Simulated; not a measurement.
# Band structure of Ti₂CO₂ MXene bilayer in an electric field

Ti₂CO₂ MXene bilayer, a = 3.013 Å in the plane. Computed with r²SCAN (a plane-wave cutoff of 500 eV and 18 × 18 × 1 k-points). The field stands at right angles to the layer. Each panel has its zero at its own valence-band top.

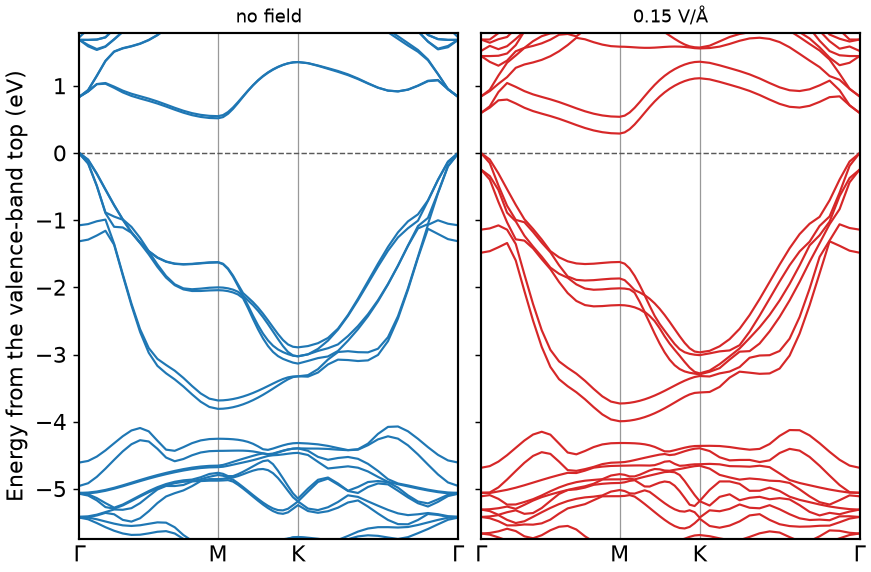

| field | gap on the path (eV) | smallest vertical gap (eV) | valence top | conduction bottom |
| --- | --- | --- | --- | --- |
| no field | 0.52 | 0.84 | Γ | M |
| 0.15 V/Å | 0.29 | 0.60 | Γ | M |

The gap on this path is largest with no field, 0.52 eV, and smallest with 0.15 V/Å, 0.29 eV.

What the underlying runs cost (r2SCAN-D4, Ti2CO2, 10 atoms, k-mesh 18×18×1, cutoff 500 eV), all on 4 threads of Arm Neoverse V1, shared host:

| run | wall time |
| --- | --- |
| SCF, bands and DOS | 83 s |
| SCF and bands | 62 s |
